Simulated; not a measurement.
# Si3Sn: phonon spectrum, part 2 of 2

This session takes Si3Sn and sets out to relax the cell, tighten the relaxation for response calculations and compute the phonon dispersion and the harmonic thermodynamics.

DFT PBEsol, scalar-relativistic, plane waves, PAW. The cell was made up by rule, so the compound may not exist in this form.

**4. Full relaxation**

input.yaml reads:

```yaml
crystal:
  lattice:
    - [4.1355422563, 0.0, 0.0]
    - [0.0, 4.1355422563, 0.0]
    - [0.0, 0.0, 4.1355422563]
  atoms:
    - { symbol: Si, position: [0.0, 0.5, 0.5] }
    - { symbol: Si, position: [0.5, 0.0, 0.5] }
    - { symbol: Si, position: [0.5, 0.5, 0.0] }
    - { symbol: Sn, position: [0.0, 0.0, 0.0] }
basis:
  ecutwfc: 420
kpoints:
  mp_grid: { grid: [10, 10, 10] }
hamiltonian:
  xc: pbesol
scf:
  occupations: { method: gaussian, width: 0.1 }
output:
  forces: true
  stress: true
  eigenvalues: true
relax:
  adjacent_minimum: "off"
  f_tol: 0.005
  max_steps: 80
  cell: { stress_tol: 0.05 }
```

Started as:

```console
$ dft run input.yaml --threads 2 --pin off --max-ram 6144MiB --backend cpu --events-out ev --progress --plain --runs-dir out
```

What it wrote (excerpt; [...] marks lines left out):

```text
Warning: RAYON_NUM_THREADS=2 ignored (pool sized by the plan → 2); use --threads N
[...]
Pseudopotentials: kind: paw
Pseudopotential: Si, paw, valence charge 4, recommended cutoff 420 eV (normal), Si.paw
Pseudopotential: Sn, paw, valence charge 14, recommended cutoff 420 eV (normal), Sn.paw
Functional definition: PBEsol
[...]
Crystal: 4 atoms, lattice volume = 70.729 Å³
Basis set: ecut = 420 eV, 1357 PW (Γ), exchange–correlation on 60×60×60 points (8 copies of the dense FFT grid, shifted against one another)
Bands: 17, of which v1, the nominal top of the filled ones, is band 13 counted from 1 (12 counted from 0)
Symmetry: 48 space group operations
Space group: Pm-3m (ITA 221), of the structure as read, at distance tolerance 4.1e-5 Å
k-points: 56 of 1000
[...]
SCF iter   1: F=—  HF=-7812.168928 eV  |F-HF|=—  |Δ(HF+E_count)|=         —  Δρ=2.37e-3  dr2=3.34e-3  ethr=1.77e-3  ⟨swp⟩=6.2  Hψ=5515  notcnv=0
[...]
  P = ⅓ Tr σ = -0.0011 GPa (-0.011 kbar)
--- Band table (eV; the first three rows and the last of 56) ---
  k-point 0: bands = ["-10.8792", "-10.8792", "-10.8609", "-10.8609", "-10.8609", "-2.5739", "5.9286", "5.9286", "5.9286", "5.9748", "5.9748", "6.4721", "12.7351", "12.7351", "12.7351", "13.8731", "13.8731"]
[...]
--- Relaxed structure (3 steps of the walk, 3 accepted, 1 SCFs on fresh bases) ---
  F+E_penalty+E_count = -7812.16712824 eV   max|allowed force component| = 1.438e-30 eV/Å   (the final SCF, on the basis selected at the relaxed cell)
  cell:  # Å, volume = 71.0317 Å³
    - [4.141434057491733, -6.2592723192585165e-34, 1.4444474582904269e-34]
    - [4.012354050806741e-34, 4.141434057491733, 1.6049416203226965e-35]
    - [1.4444474582904269e-34, 1.6049416203226965e-35, 4.141434057491733]
  atoms:
    - { symbol: Si, position: [-1.9404246418651586e-36, 0.5, 0.5] }
    - { symbol: Si, position: [0.5, -6.67020970642156e-37, 0.5] }
    - { symbol: Si, position: [0.5, 0.5, -1.152127131109658e-36] }
    - { symbol: Sn, position: [-1.940424641876068e-36, 7.882975107585902e-37, 6.063827005855993e-38] }
```

Run time: 7.9 s. Hardware: 2 threads of Arm Neoverse V2, shared host; peak memory 0.38 GiB.

Step by step:

| step | energy from step 1 (eV/cell) | largest force component (eV/Å) | pressure (GPa) | volume (Å³) |
| --- | --- | --- | --- | --- |
| 1 | 0.0000 | 0.0000 | 0.33 | 70.73 |
| 2 | 0.0000 | 0.0000 | -0.24 | 71.26 |
| 3 | -0.0002 | 0.0000 | 0.00 | 71.03 |
| 4 | -0.0003 | 0.0000 | 0.00 | 71.03 |

Step 1 is the start. Step 4 repeats the geometry before it on a plane-wave basis chosen anew for that cell, so its energy need not be comparable with the rows above.

|  | before | after | change |
| --- | --- | --- | --- |
| a (Å) | 4.136 | 4.141 | +0.1 % |
| b (Å) | 4.136 | 4.141 | +0.1 % |
| c (Å) | 4.136 | 4.141 | +0.1 % |
| volume (Å³/atom) | 17.68 | 17.76 | +0.4 % |
| shortest distance (Å) | 2.924 | 2.928 | +0.1 % |
| space group (0.01 Å) | Pm-3m | Pm-3m | same |

The run keeps the 48 symmetry operations of the start, so it could not have lowered the symmetry.

It is a trial structure (swap of Hf by Si in Hf3Sn), so another structure or a mixture of phases may lie lower.

**5. Tight relaxation for the response runs, with the smearing for a metal**

The response runs start from a cell at rest, found with their own mesh and filling of the bands.

input.yaml reads:

```yaml
crystal:
  lattice:
    - [4.1414340575, 0.0, 0.0]
    - [0.0, 4.1414340575, 0.0]
    - [0.0, 0.0, 4.1414340575]
  atoms:
    - { symbol: Si, position: [0.0, 0.5, 0.5] }
    - { symbol: Si, position: [0.5, 0.0, 0.5] }
    - { symbol: Si, position: [0.5, 0.5, 0.0] }
    - { symbol: Sn, position: [0.0, 0.0, 0.0] }
basis:
  ecutwfc: 420
kpoints:
  mp_grid: { grid: [12, 12, 12] }
hamiltonian:
  xc: pbesol
scf:
  occupations: { method: fermi_dirac, width: 0.15 }
output:
  forces: true
  stress: true
  eigenvalues: true
relax:
  adjacent_minimum: "off"
  f_tol: 0.001
  max_steps: 60
  cell: { stress_tol: 0.01 }
```

Started as:

```console
$ dft run input.yaml --threads 2 --pin off --max-ram 6144MiB --backend cpu --events-out ev --progress --plain --runs-dir out
```

What it wrote (excerpt; [...] marks lines left out):

```text
Warning: RAYON_NUM_THREADS=2 ignored (pool sized by the plan → 2); use --threads N
[...]
[... 4 set-up lines as earlier in the session ...]
[...]
Crystal: 4 atoms, lattice volume = 71.032 Å³
Basis set: ecut = 420 eV, 1357 PW (Γ), exchange–correlation on 60×60×60 points (8 copies of the dense FFT grid, shifted against one another)
Bands: 17, of which v1, the nominal top of the filled ones, is band 13 counted from 1 (12 counted from 0)
[... 2 set-up lines as earlier in the session ...]
k-points: 84 of 1728
[...]
SCF iter   1: F=—  HF=-7812.232615 eV  |F-HF|=—  |Δ(HF+E_count)|=         —  Δρ=2.36e-3  dr2=3.53e-3  ethr=1.77e-3  ⟨swp⟩=6.6  Hψ=17928  notcnv=0
[...]
       -0.000000      -0.000336      -0.000000
       -0.000000      -0.000000      -0.000336
  P = ⅓ Tr σ = -0.0003 GPa (-0.003 kbar)
--- Band table (eV; the first three rows and the last of 84) ---
[... band rows left out ...]
[...]
--- Relaxed structure (3 steps of the walk, 3 accepted, 1 SCFs on fresh bases) ---
  F+E_penalty+E_count = -7812.23084866 eV   max|allowed force component| = 1.134e-30 eV/Å   (the final SCF, on the basis selected at the relaxed cell)
  cell:  # Å, volume = 71.2466 Å³
    - [4.1456057984165575, -5.296307347064899e-34, 3.209883240645393e-35]
    - [-5.296307347064899e-34, 4.1456057984165575, 0.0]
    - [8.024708101613482e-35, 0.0, 4.1456057984165575]
  atoms:
    - { symbol: Si, position: [-9.688320507097841e-37, 0.49999999999999994, 0.49999999999999994] }
    - { symbol: Si, position: [0.49999999999999994, -4.919850257507341e-37, 0.49999999999999994] }
    - { symbol: Si, position: [0.49999999999999994, 0.49999999999999994, -6.055200316936968e-37] }
    - { symbol: Sn, position: [-9.688320507111681e-37, -1.2867300673576389e-37, 2.4220801267735065e-37] }
```

Wall time 14 s (2 threads of Arm Neoverse V2, shared host); peak memory 0.41 GiB.

Relaxation path:

```csv
step,energy from step 1 (eV/cell),largest force component (eV/Å),pressure (GPa),volume (Å³)
1,0.0000,0.0000,0.23,71.03
2,0.0000,0.0000,-0.16,71.39
3,-0.0001,0.0000,0.00,71.25
4,-0.0002,0.0000,0.00,71.25
```

Step 1 is the start. Step 4 repeats the geometry before it on a plane-wave basis chosen anew for that cell, so its energy need not be comparable with the rows above.

|  | before | after | change |
| --- | --- | --- | --- |
| a (Å) | 4.141 | 4.146 | +0.1 % |
| b (Å) | 4.141 | 4.146 | +0.1 % |
| c (Å) | 4.141 | 4.146 | +0.1 % |
| volume (Å³/atom) | 17.76 | 17.81 | +0.3 % |
| shortest distance (Å) | 2.928 | 2.931 | +0.1 % |
| space group (0.01 Å) | Pm-3m | Pm-3m | same |

The run keeps the 48 symmetry operations of the start, so it could not have lowered the symmetry.

**6. Phonons on a q mesh**

input.yaml reads:

```yaml
crystal:
  lattice:
    - [4.1456057984, 0.0, 0.0]
    - [0.0, 4.1456057984, 0.0]
    - [0.0, 0.0, 4.1456057984]
  atoms:
    - { symbol: Si, position: [0.0, 0.5, 0.5] }
    - { symbol: Si, position: [0.5, 0.0, 0.5] }
    - { symbol: Si, position: [0.5, 0.5, 0.0] }
    - { symbol: Sn, position: [0.0, 0.0, 0.0] }
basis:
  ecutwfc: 420
kpoints:
  mp_grid: { grid: [12, 12, 12] }
hamiltonian:
  xc: pbesol
scf:
  occupations: { method: fermi_dirac, width: 0.15 }
output:
  eigenvalues: true
phonons:
  method: dfpt
  eigenvectors: true
  qmesh: [4, 4, 4]
  temperatures: { t_max: 1000, t_step: 100 }
  qpath:
    path:
      - [[0.0, 0.0, 0.0], [0.0, 0.5, 0.0], [0.5, 0.5, 0.0], [0.0, 0.0, 0.0], [0.5, 0.5, 0.5], [0.0, 0.5, 0.0]]
      - [[0.5, 0.5, 0.5], [0.5, 0.5, 0.0]]
    npoints: 8
```

Started as:

```console
$ dft run input.yaml --threads 2 --pin off --max-ram 6144MiB --backend cpu --events-out ev --progress --plain --runs-dir out
```

What it wrote (excerpt; [...] marks lines left out):

```text
Warning: RAYON_NUM_THREADS=2 ignored (pool sized by the plan → 2); use --threads N
[...]
[... 4 set-up lines as earlier in the session ...]
[...]
Crystal: 4 atoms, lattice volume = 71.247 Å³
Basis set: ecut = 420 eV, 1357 PW (Γ), exchange–correlation on 60×60×60 points (8 copies of the dense FFT grid, shifted against one another)
Bands: 17, of which v1, the nominal top of the filled ones, is band 13 counted from 1 (12 counted from 0)
[... 1 set-up line as earlier in the session ...]
k-points: 84 of 1728
[...]
SCF iter   1: F=—  HF=-7812.232765 eV  |F-HF|=—  |Δ(HF+E_count)|=         —  Δρ=2.35e-3  dr2=3.53e-3  ethr=1.77e-3  ⟨swp⟩=6.7  Hψ=17991  notcnv=0  defer=1
[...]
  q = [-0.5000, -0.5000, -0.5000] (star 1, 3 solved perturbations in 735 linear systems a pass and spin channel, the states on 343 of 1728 k-point pairs; hermiticity 2.34e-6, symmetrization 9.85e-12): -115.14 -115.14 -90.70 -90.70 -90.70 -53.24 133.07 133.07 133.07 211.37 211.37 211.37
  sum rule: each row above includes the acoustic sum rule's correction from the zone centre's row sums; it moved no ω² by more than (0.52 cm⁻¹)²
  mesh force constants: q→R imaginary residual 2.90e-18; ASR residual 9.997e-5 → 0.000e0 eV/Å²; symmetrization residual 3.553e-15 eV/Å²
  interpolated dispersion: 50 rows × 12 modes
  density of states and harmonic sums: on the 16×16×16 q-mesh, interpolated from the force constants of a 4×4×4 supercell (no non-analytic term)
  largest difference from the sums on the solved wave vectors: F 4.30e-2 eV, S 5.09e-5 and C_V 8.24e-6 eV/K
[...]
```

Wall time 38 min (2 threads of Arm Neoverse V2, shared host); peak memory 4.2 GiB.

Frequencies at the path's corners, from the force constants of the 4×4×4 mesh (cm⁻¹):

```
point                                        frequencies
    X    110i 110i 81i 35 35 116 132 132 148 167 167 170
    M   108i 99i 93i 36i 36i 105 139 139 141 142 184 184
    R  115i 115i 91i 91i 91i 53i 133 133 133 211 211 211
```

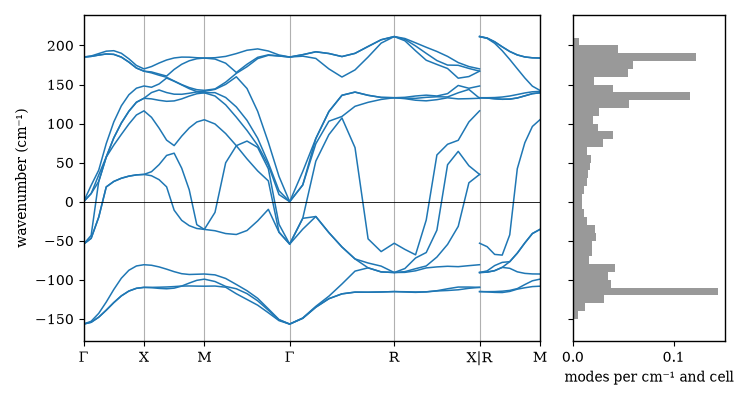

Phonon dispersion and density of states; imaginary frequencies are drawn below zero.

With imaginary modes the harmonic sums leave part of the spectrum out, so they are not quoted.

**7. What came out**

This closing draws on all 2 parts. Changes of volume or cell count from the first structure of part 1.

| quantity | value |
| --- | --- |
| relaxed cell | a = 4.146 Å, b = 4.146 Å, c = 4.146 Å, α = 90.00°, β = 90.00°, γ = 90.00° |
| space group (0.01 Å) | Pm-3m (No. 221) |
| volume | 17.81 Å³/atom |
| formation energy (elements from runs with the same settings, not shown) | +0.52 eV/atom |
| highest frequency on the q mesh | 211 cm⁻¹ |
| lowest mode on the q mesh | 157i cm⁻¹ at q = (0.000, 0.000, 0.000) |

What this shows: The volume changed by +83 %, so the start was far from this level's equilibrium or the structure changed its character. The structure is dynamically unstable: at q = (0.00, 0.00, 0.00) a mode is imaginary, 157i cm⁻¹, so the cell with that distortion lies lower. For a metal these values are sensitive to the k mesh.
